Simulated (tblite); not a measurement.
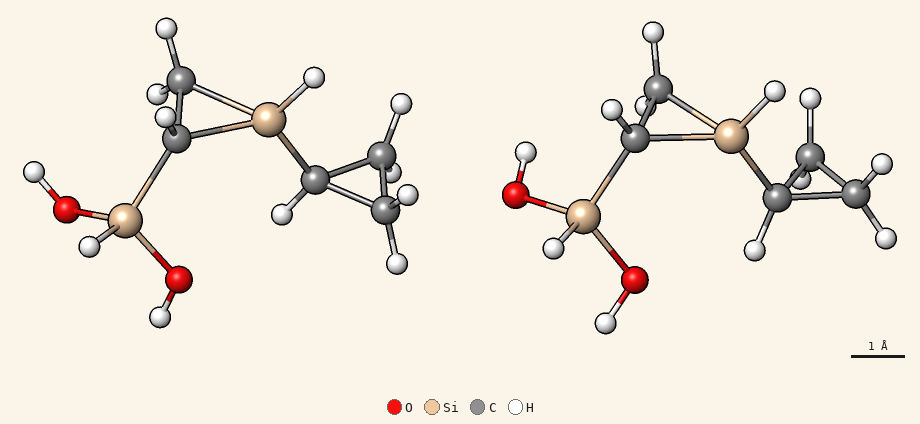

Two geometries of C$_{5}$H$_{12}$O$_{2}$Si$_{2}$, drawn at one scale. One is the start of a relaxation, the other its converged end. The picture is a ball-and-stick view, seen at a tilt.

Method: tblite 0.8.0, GFN2-xTB geometry optimisation, gas phase. 

### Which one is relaxed?

The left one is the relaxed one. After 164 geometry steps the energy has fallen by 20.4 kcal/mol. The largest move after the best rigid fit is that of an H atom, 1.09 Å. Largest moves by element: H 1.09 Å, C 0.60 Å, Si 0.54 Å, O 0.35 Å. Near-neighbour distances that change, for instance: O–Si 1.734 → 1.624 Å, O–Si 1.719 → 1.638 Å, C–Si 1.837 → 1.889 Å, H–O 0.997 → 0.954 Å. Among the angles between lasting bonds that change: Si–O–H 107.6° → 118.5°, C–Si–C 110.3° → 120.3°, Si–C–C 110.5° → 120.0°. Among other motions, torsion angles change about O–Si by about 75°, C–Si by about 45°, O–Si by about 30°. Cost: 2.7 s on 1 thread of Arm Neoverse N1, with other jobs on the host.
